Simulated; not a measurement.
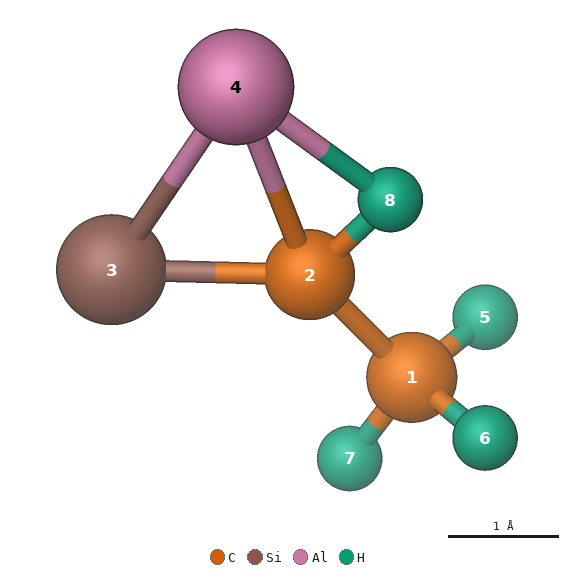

Orthographic view. Depth is shown by fading: the farther an atom, the more it takes the colour of the background. Charge −1, singlet. The computed structure is the end point of a PBE-D4/def2-SVPD optimisation. No frequency run is at hand to confirm it as a minimum.

Give the geometry as a Z-matrix, atoms in numerical order, with these reference atoms: 2 to 1; 3 to 2, 1; 4 to 2, 1, 3; 5 to 1, 2, 3; 6 to 1, 5, 2; 7 to 1, 5, 6; 8 to 2, 1, 7.

```
C  
C    1   1.521
Si   2   1.816   1   129.0
Al   2   2.315   1   159.0   3   179.2
H    1   1.116   2   111.8   3   119.4
H    1   1.116   5   106.0   2  -122.2
H    1   1.108   5   107.8   6  -115.4
H    2   1.162   1   102.4   7   179.0
```

Run time: the run behind this (8 atoms in its input) needed 17 s of wall time on 2 threads of Arm Neoverse V2. The host was shared, so the time is rough. The program was a development build.
